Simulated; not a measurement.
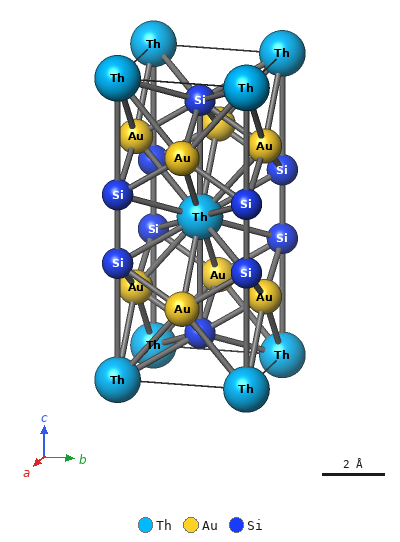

Figure 1. The structure (ball-and-stick view of the cell 2 times as large as that of the calculation, set on its symmetry axes, seen slightly off an axis).

**Run report: ThAu2Si2, density-of-states calculation**

- system: ThAu2Si2 (5 atoms in the cell)
- method: DFT PBE, scalar-relativistic, plane waves, PAW, no spin polarisation

It belongs to a series of runs on one base structure; here: no spin, no U: the state that is screened. Figures and captions count atoms from 1; the log counts them from 0 in places.

## Log
```
Th: projections on atomic orbitals take those of the free atom [Xe 4f14 5d10] 5f0 6s2 6p6 6d2 7s2, of charge +0.00 (hamiltonian.pseudopotentials.projection_atoms); the dataset's partial waves leave at most 9.8e-5 of an orbital's norm unspanned inside its sphere
scf.n_extra_bands = 32 over 29 filled bands (N_el = 58.0): the run solves 61 bands
Engine: dft, aarch64-unknown-linux-gnu
Pseudopotentials: kind: paw
Pseudopotential: Th, paw, valence charge 12, recommended cutoff 420 eV (normal), Th.paw
Pseudopotential: Au, paw, valence charge 19, recommended cutoff 420 eV (normal), Au.paw
Pseudopotential: Si, paw, valence charge 4, recommended cutoff 420 eV (normal), Si.paw
Functional definition: PBE
  parameter kappa = 0.804
  parameter beta = 0.06672455060314922
  exchange = pbe_x(kappa = kappa, mu = beta*pi^2/3)
  correlation = pbe_c(beta = beta)
Crystal: 5 atoms, lattice volume = 95.436 Å³
Basis set: ecut = 420 eV, 1865 PW (Γ), exchange–correlation on 80×80×80 points (8 copies of the dense FFT grid, shifted against one another)
Bands: 61, of which v1, the nominal top of the filled ones, is band 29 counted from 1 (28 counted from 0)
Symmetry: 16 space group operations
Space group: I4/mmm (ITA 139), of the structure as read, at distance tolerance 4.6e-5 Å
k-points: 13 of 64
Non-local potential: Th, projectors of the file, l = 0: 3, l = 1: 2, l = 2: 2, l = 3: 3
Non-local potential: Au, projectors of the file, l = 0: 3, l = 1: 2, l = 2: 2, l = 3: 1
Non-local potential: Si, projectors of the file, l = 0: 2, l = 1: 2, l = 2: 2
PAW form: soft (Blöchl's): semilocal exchange-correlation on the pseudo side does not see the compensation charge
PAW one-centre angular grid: Th, 590 points (default); XC on 64 Gauss nodes
PAW one-centre angular grid: Au, 590 points (default); XC on 64 Gauss nodes
PAW one-centre angular grid: Si, 110 points (default); XC on 64 Gauss nodes
Initial density: superposition of atomic densities (neutral atoms: chi_scale 0, normalization atom), corrected by the library's trained network
Initial wavefunctions: pseudopotential atomic-orbital guess
Functional: x = pbe(κ = 0.804, μ = 0.2195149727645171), c = pbe(β = 0.06672455060314922)
SCF iter   1: F=—  HF=-40806.759405 eV  |F-HF|=—  |Δ(HF+E_count)|=         —  Δρ=3.19e-3  dr2=9.41e-3  ethr=1.77e-3  ⟨swp⟩=5.3  Hψ=3339  notcnv=0  defer=143
preconditioner: auto → Resta (q_TF=auto, 2.511 Å⁻¹)  ε∞=3.6  [insulator: Δε(μ)=0.147 eV  Ē_g=14.894 eV  σ=0.050 eV  W_gap=0.82  n_scr=32 (ndim 8)  ℏωp=24.0 eV  f_vac=0.000  D(μ)=1.44/eV (n_scr^D=10)  ε∞_Penn≈3.6]
SCF iter   2: F=—  HF=-40806.760122 eV  |F-HF|=—  |Δ(HF+E_count)|=   7.16e-4  Δρ=1.80e-3  dr2=2.82e-3  ethr=1.62e-5  ⟨swp⟩=1.8  Hψ=959  notcnv=0  defer=196
SCF iter   3: F=—  HF=-40806.760112 eV  |F-HF|=—  |Δ(HF+E_count)|=   9.27e-6  Δρ=2.56e-4  dr2=8.02e-5  ethr=4.86e-6  ⟨swp⟩=2.1  Hψ=675  notcnv=0  defer=196
SCF iter   4: F=—  HF=-40806.760107 eV  |F-HF|=—  |Δ(HF+E_count)|=   5.55e-6  Δρ=7.56e-5  dr2=5.53e-6  ethr=1.38e-7  ⟨swp⟩=2.2  Hψ=673  notcnv=0  defer=196
SCF iter   5: F=—  HF=-40806.760107 eV  |F-HF|=—  |Δ(HF+E_count)|=   7.39e-7  Δρ=1.64e-5  dr2=1.96e-7  ethr=9.54e-9  ⟨swp⟩=2.1  Hψ=710  notcnv=0  defer=196
SCF iter   6: F=-40806.760107 eV  HF=-40806.760107 eV  |F-HF|=1.30e-8  |Δ(HF+E_count)|=   5.61e-8  Δρ=5.00e-6  dr2=2.29e-8  ethr=1.72e-10  ⟨swp⟩=16.5  Hψ=6188  notcnv=0
SCF 1 converged in 6 iterations: F = -40806.760107 eV  dr2 = 2.29e-8
  greatest PAW one-centre occupation: 1.000 electrons in one spin orbital (limit 2), on the Au atom at site 2 (counted from 0), in its partial waves of l = 0
```

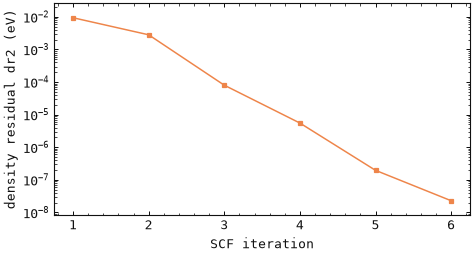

Figure 2. Convergence of the self-consistent field: density residual dr2 against the SCF iteration. The residual falls at every step.

```
SCF converged after 6 iterations
Free energy (F): -40806.760107 eV
Harris-Foulkes:  -40806.760107 eV  (|F-HF|=1.30e-8)
Internal energy: -40806.758262 eV  (E = F + TS)
E sigma→0 (E₀):  -40806.759185 eV
Entropy (-TS):   -0.001845 eV (-0.369 meV/atom)
Fermi energy:    16.554623 eV
--- Per-component energies (eV) ---
  E_band       = -540.101227
  E_kinetic    = 1517.627864
  E_local      = -5668.393973  (includes V_loc(G=0)·N_el)
  E_nonlocal   = 351.819100
  E_hartree    = 2428.200252
  E_xc         = -958.902462
  E_vxc        = -826.694592  (∫ρ·V_xc dr)
  E_paw        = -32484.920370  (= ΣΔE_a)
  E_vpaw       = -770.875226  (= ΣTr[D̂ρ^β])
  E_aug_tail   = 0.002775  (compensation charges beyond the density's cutoff)
  E_ewald      = -5992.191449
  E_smearing   = -0.001845  (= −TS)
  E_closure    = 0.000000  (closes the sum)
  Σ components = -40806.760107   (vs F -40806.760107, Δ=0.00e0)
--- Forces (eV/Å), atoms counted from 1 ---
  atom   1  Th    -0.00000000     0.00000000     0.00000000
  atom   2  Au     0.00000000    -0.00000000     0.00000000
  atom   3  Au    -0.00000000     0.00000000    -0.00000000
  atom   4  Si     0.00000000    -0.00000000     0.17982159
  atom   5  Si    -0.00000000    -0.00000000    -0.17982159
  max |Σ_I F_I| component: 8.33e-17 eV/Å
--- Stress (GPa, compression-positive) ---
        1.589745       0.000000       0.000000
        0.000000       1.589745      -0.000000
        0.000000       0.000000       2.214382
  P = ⅓ Tr σ = 1.7980 GPa (17.980 kbar)
--- Band table (eV; the first three rows and the last of 13) ---
  k-point 0: bands = ["-90.3796", "-90.3766", "-41.8323", "-41.8323", "-41.8064", "-41.7968", "-41.7812", "-41.7812", "-23.5568", "-1.6506", "-1.4014", "-1.4014", "4.6731", "7.5512", "8.7205", "9.6051", "9.8801", "9.8801", "11.2139", "11.2139", "11.3123", "11.9273", "12.0154", "12.4620", "12.9124", "13.7917", "13.7917", "14.6745", "15.8862", "15.8862", "16.3688", "18.0382", "18.2801", "18.3256", "18.4630", "18.4630", "18.9566", "19.3576", "19.4626", "19.5218", "19.5218", "21.1724", "21.7624", "21.7624", "24.1088", "24.1088", "24.9000", "24.9428", "24.9428", "25.6776", "26.0876", "26.1862", "27.9691", "28.9935", "28.9935", "29.7651", "30.2283", "32.2907", "32.5186", "34.8028", "34.8028"]
  k-point 1: bands = ["-90.3789", "-90.3774", "-41.8349", "-41.8094", "-41.8046", "-41.8039", "-41.7991", "-41.7790", "-23.5500", "-1.6273", "-1.5738", "-1.5156", "5.7097", "7.8507", "8.8214", "9.7837", "10.1208", "10.3419", "10.4442", "10.4533", "11.1067", "11.3737", "11.4228", "11.6495", "12.3911", "13.7177", "14.3171", "14.5816", "14.7045", "17.4184", "17.9017", "18.0578", "18.1518", "18.2180", "18.2306", "18.2539", "19.1797", "19.2158", "19.6735", "20.0369", "20.0883", "20.6337", "21.5180", "22.5594", "23.7176", "23.9396", "24.8140", "25.3950", "25.6922", "25.8063", "26.7600", "27.2061", "28.3017", "29.0754", "29.5411", "31.3746", "31.5214", "31.9447", "32.1389", "32.9661", "33.2034"]
  k-point 2: bands = ["-90.3781", "-90.3781", "-41.8376", "-41.8375", "-41.8015", "-41.8015", "-41.7768", "-41.7768", "-23.5434", "-1.6638", "-1.6266", "-1.6068", "6.1245", "8.0125", "8.7388", "9.0528", "10.5089", "10.6840", "10.7644", "10.7749", "10.8936", "11.5064", "11.5225", "11.9729", "12.2105", "13.6452", "13.6770", "13.7723", "14.1122", "17.1912", "17.5424", "17.8980", "18.1880", "18.2314", "18.3533", "18.4332", "19.3807", "19.7525", "19.9884", "20.2750", "20.5094", "20.5251", "21.2755", "23.1172", "24.0570", "24.1854", "24.2741", "25.5521", "26.3658", "26.7547", "26.9439", "27.2928", "27.6616", "29.6896", "29.9126", "30.5952", "31.2051", "31.8432", "32.1335", "32.3177", "32.9507"]
  k-point 12: bands = ["-90.3796", "-90.3766", "-41.8323", "-41.8323", "-41.8064", "-41.7968", "-41.7812", "-41.7812", "-23.5558", "-1.7546", "-1.3925", "-1.3925", "5.9125", "6.2285", "9.0767", "9.6219", "9.6583", "9.6583", "10.5037", "10.8177", "11.0673", "11.0673", "11.9274", "12.9122", "14.1657", "14.1657", "15.2066", "15.2090", "17.3194", "17.4032", "17.4999", "17.4999", "17.9007", "18.2171", "18.6216", "18.7592", "18.7592", "18.8829", "18.8829", "19.2493", "19.3102", "19.9700", "19.9700", "20.3315", "21.2919", "21.2919", "22.3648", "23.4285", "27.6101", "29.0701", "29.5579", "29.8722", "29.8722", "29.9631", "30.3611", "31.0191", "31.0191", "33.2428", "33.6243", "33.6243", "34.3349"]
--- Löwdin populations: 5 sites ---
  site symbol       q [e]
     0     Th     12.0624
     1     Au     18.3499
     2     Au     18.3499
     3     Si      4.3821
     4     Si      4.3821
  spilling = 0.008167 (of n_electrons = 58.000000)
--- Occupation matrices: 1 shell (Löwdin-built; ε = 2.00e-2, provisional) ---
  Th0 f_5F: site group D4h (4/mmm)
  Th0 f_5F -      Tr n = 0.3166  λ = 0.027 0.027 0.034 0.034 0.063 0.063 0.068  [4× z3 0.25 Eu(0.50) | 3× z(x2-y2) 0.33 Eu(0.67)]
  Tr n, λ and their labels are of the run-group-symmetrised matrices; stabiliser: 32 of 32 elements of G0×{1,Θ} (closed), max defect 2.5e-16 at τ = 4.2e-3
```

## File populations.tsv
```
# site	symbol	l	j	q
# orbitals = lowdin
# n_electrons = 58.000000
# spilling = 0.008167
# projection_atom_Th: [Xe 4f14 5d10] 5f0 6s2 6p6 6d2 7s2
0	Th	0_6S	-	1.956755
0	Th	0_7S	-	0.540199
0	Th	1_6P	-	5.976485
0	Th	2_6D	-	2.955798
0	Th	3_5F	-	0.633125
1	Au	0_5S	-	1.976971
1	Au	0_6S	-	0.843098
1	Au	1_5P	-	5.991401
1	Au	2_5D	-	9.538463
2	Au	0_5S	-	1.976971
2	Au	0_6S	-	0.843098
2	Au	1_5P	-	5.991401
2	Au	2_5D	-	9.538463
3	Si	0_3S	-	1.299545
3	Si	1_3P	-	3.082506
4	Si	0_3S	-	1.299545
4	Si	1_3P	-	3.082506
```

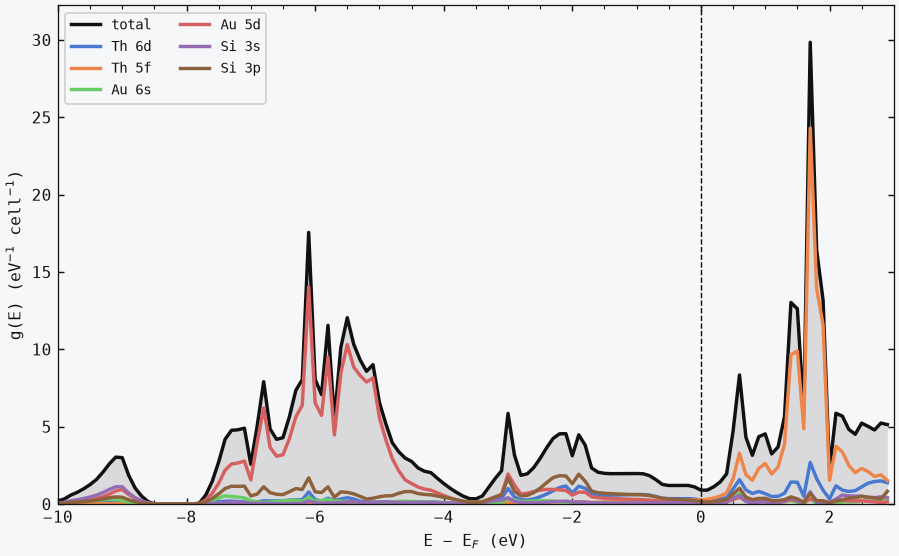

Figure 3. Density of states (projected on Löwdin-orthogonalised atomic shells), with energies from the Fermi level. There are states at the Fermi level: a metal at this level of theory.

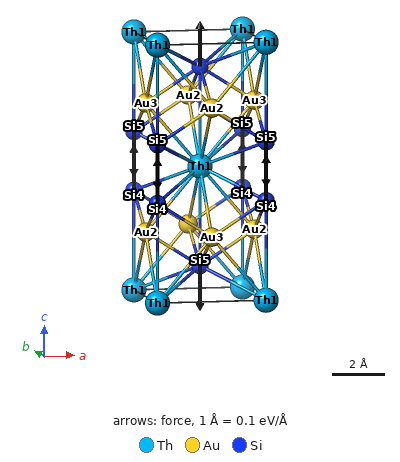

Figure 4. Forces on the atoms as black arrows (ball-and-stick view of the cell 2 times as large as that of the calculation, set on its symmetry axes, seen slightly off an axis; atoms are numbered from 1 in the order of the input). The largest act on Si4, Si5 (0.18 eV/Å). 

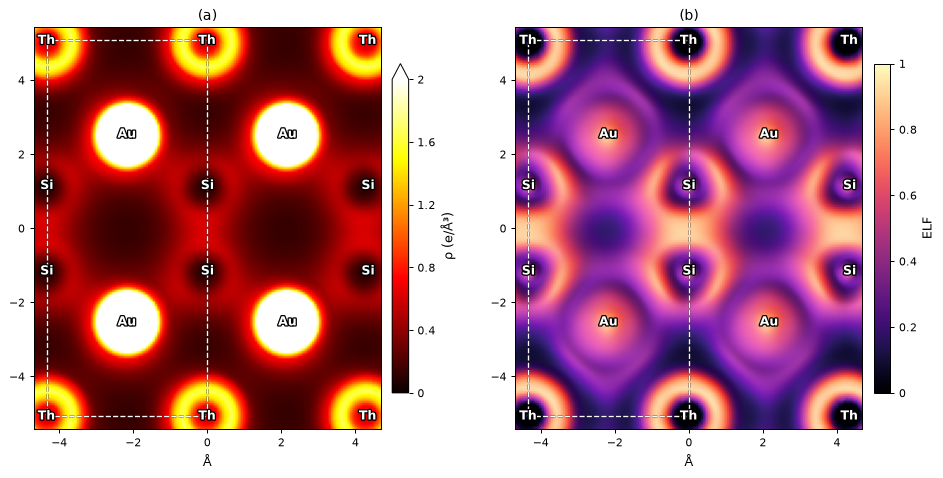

Figure 5. (a) valence electron density; (b) ELF on the (010) plane of the conventional cell. Atoms in the plane: Th, Au and Si. Si–Si (2.31 Å): ρ is about 0.53 e/Å³ halfway, a local maximum along the line; the ELF peaks at about 0.85 between the atoms (a shared electron pair). Si–Au (2.57 Å): ρ at the midpoint is about 0.44 e/Å³; the ELF peaks at about 0.70 in the valence shell of Si, 0.9 Å from its nucleus, and drops to about 0.30 between the two atoms. Th–Au (3.34 Å): ρ is about 0.18 e/Å³ halfway; the ELF is about 0.20 at the midpoint (no shared electron pair). Away from the nuclei the density in this plane falls to 0.08 e/Å³ at its lowest. The strong features right at Th and Au lie inside the PAW spheres (semicore, d or f shells) and say nothing about bonding. In a PAW calculation such maps are meaningful between the atoms, not at the nuclei.

The run was set up as follows.

## Input file
```yaml
crystal:
  lattice:
    - [-2.1687822973, 2.1687822973, 5.0724531272]
    - [2.1687822973, -2.1687822973, 5.0724531272]
    - [2.1687822973, 2.1687822973, -5.0724531272]
  atoms:
    - { symbol: Th, position: [0.0, 0.0, 0.0] }
    - { symbol: Au, position: [0.75, 0.25, 0.5] }
    - { symbol: Au, position: [0.25, 0.75, 0.5] }
    - { symbol: Si, position: [0.3861536168, 0.3861536168, 0.0] }
    - { symbol: Si, position: [0.6138463832, 0.6138463832, 0.0] }
basis:
  ecutwfc: 420
  ecutrho_ratio: 4
kpoints:
  mp_grid: { grid: [4, 4, 4] }
hamiltonian:
  xc: pbe
scf:
  occupations: { method: gaussian, width: 0.05 }
  n_extra_bands: 32
output:
  forces: true
  stress: true
  eigenvalues: true
  populations: true
  hubbard: { sites: [{ species: Th, l: f }] }
  dos: { projected: true, de: 0.02 }
  write_density: true
  write_potential: true
  elf: true
  volumetric_format: npy
```

Launched with:
```bash
dft run input.yaml --threads 8 --pin off --max-ram 12288MiB --backend cpu --events-out ev --progress --plain --runs-dir out
```

## Key numbers

| quantity | value |
| --- | --- |
| outcome | converged |
| space group (tolerance 0.01 Å) | I4/mmm (139) |
| electrons treated | 58 |
| free energy | −40806.7601 eV |
| Fermi energy | 16.555 eV |
| gap on the k-point mesh | none (metallic) |
| pressure | 1.80 GPa |
| largest force (length of the vector) | 0.180 eV/Å |
| hardware | 8 threads of Arm Neoverse V1, 24 GiB of memory available, shared host |
| wall time | 1.3 s (CPU time 7.3 s) |
| peak memory | 0.56 GiB |

## Notes

Spin–orbit coupling is left out, which matters for Au and Th. The k-point mesh is coarse for a cell of this size, so the results may not be converged.
